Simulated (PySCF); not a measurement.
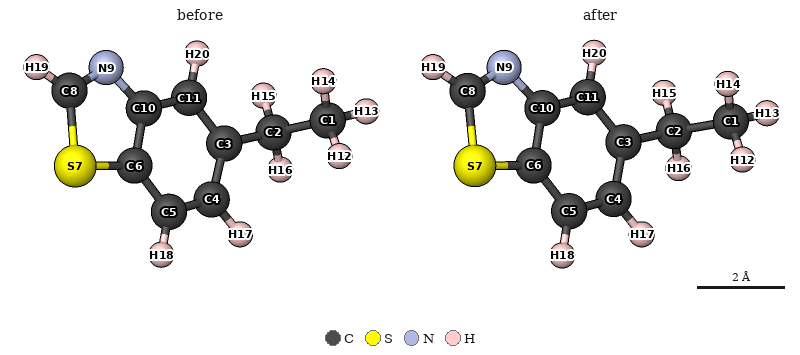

The structure of C9H9NS before (left) and after (right) a relaxation, at one scale.

Style: ball-and-stick. Shown from a free direction.

The start comes from GFN2-xTB. Its atoms were then displaced at random by about 0.01 Å.

Method: PBE0-D3(BJ)/def2-SVP geometry optimisation, gas phase in PySCF. 

Q: Summarise the run.

A: After 8 geometry steps the energy has fallen by 20.0 kJ/mol. The largest moves after the best rigid fit, 0.12 Å, are those of H12 and H14. By element the largest moves are H 0.12 Å, C 0.08 Å, N 0.05 Å, S 0.01 Å. Some distances before and after: C8–H19 1.052 → 1.094 Å, C4–C5 1.349 → 1.387 Å, C1–H13 1.138 → 1.101 Å, C5–H18 1.059 → 1.092 Å. Bond angles that change, for instance: C3–C4–H17 115.4° → 118.8°, H13–C1–H14 104.8° → 108.1°, C1–C2–C3 109.4° → 112.6°.

The PBE0-D3(BJ)/def2-SVP geometry optimisation behind this (20 atoms in its input) took 1.9 min of wall time on 2 threads of AMD EPYC 9R45, with a peak memory of 1.2 GiB. The host was shared with other jobs, which can slow a run.
